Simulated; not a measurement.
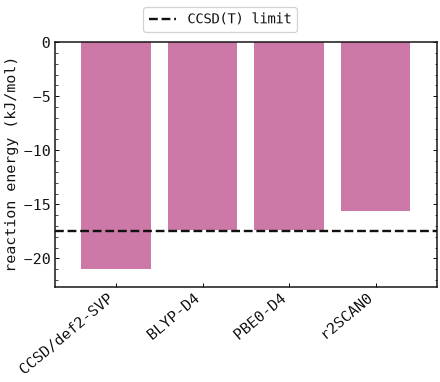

Electronic reaction energy of CH₅FOSi (FCO[SiH3]) + GeSiH₄O₂ ([OH][Ge][O][SiH3]) [singlet] → GeSi₂H₆O₂ ([SiH3][O][Ge][O][SiH3]) [singlet] + CH₃FO (OCF) (SMILES in brackets) at several levels (functionals in def2-TZVPP unless a basis is named), isolated molecules at PBE0-D4 triple-zeta geometries, minima by their frequencies, no zero-point or thermal terms. The line is frozen-core CCSD(T) at the basis limit (MP2 extrapolated from triple and quadruple zeta, plus CCSD(T) less MP2 in a smaller set). No dispersion term is added to r2SCAN0. The distance of CCSD/def2-SVP to the limit includes basis error.

**What do zero-point energy and temperature add?**

Zero-point change 1.4 kJ/mol; at 298.15 K and 1 bar the CCSD(T) limit plus thermal terms gives an enthalpy of reaction of −15.4 and a free energy of −15.6 kJ/mol (harmonic PBE0-D4 modes, ideal gas).

**Which level comes closest to the line (CCSD(T) limit), and which misses most?**

Closest BLYP-D4 (−17.4 kJ/mol) and PBE0-D4 (−17.4 kJ/mol), against −17.4 kJ/mol; farthest CCSD/def2-SVP (−21.0 kJ/mol).

Known limits of this run: no scalar relativity up to krypton; outer-core shells are correlated without core-valence functions, which makes the correlated values less sure; one conformer of each flexible molecule.
